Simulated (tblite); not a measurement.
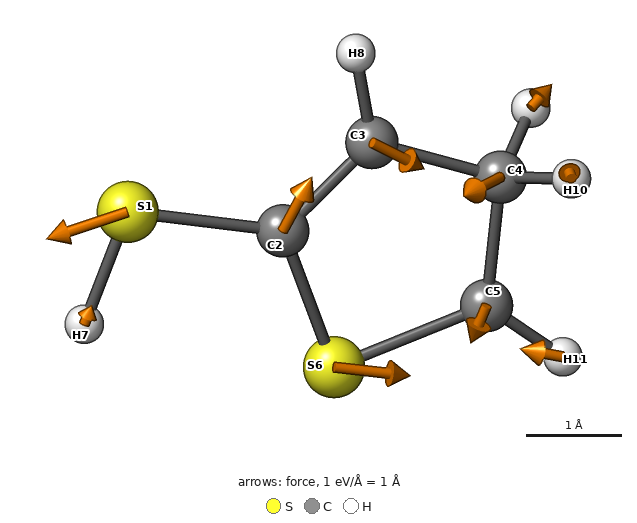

Starting geometry of C$_{4}$H$_{5}$S$_{2}$ (multiplicity 2) with the computed forces as orange arrows. Style: ball-and-stick. Shown at a tilt.

All numbers below come from GFN2-xTB geometry optimisation, gas phase (tblite 0.8.0). 

What follows when this structure is relaxed?

Answer. It isn't relaxed: the largest force vector, on an S atom, is 0.91 eV/Å. The final displacements follow the starting forces only in part (cosine between the two patterns 0.48). The energy falls by 0.059 eV in 20 geometry steps. The atom that moves furthest after the best rigid fit is an H atom (0.062 Å). By element the largest moves are H 0.062 Å, S 0.059 Å, C 0.042 Å. Some distances before and after: C–S 1.735 → 1.708 Å, C–S 1.731 → 1.759 Å, C–H 1.087 → 1.102 Å, C–C 1.506 → 1.492 Å. Among the angles between lasting bonds that change: S–C–C 122.2° → 126.4°, H–C–H 108.4° → 105.7°, S–C–S 122.4° → 120.1°.

Run time: the GFN2-xTB geometry optimisation behind this (11 atoms in its input) took 0.11 s of wall time on one thread of Arm Neoverse V1, with a peak memory of 0.18 GiB. The host was shared with other jobs, which can slow a run.
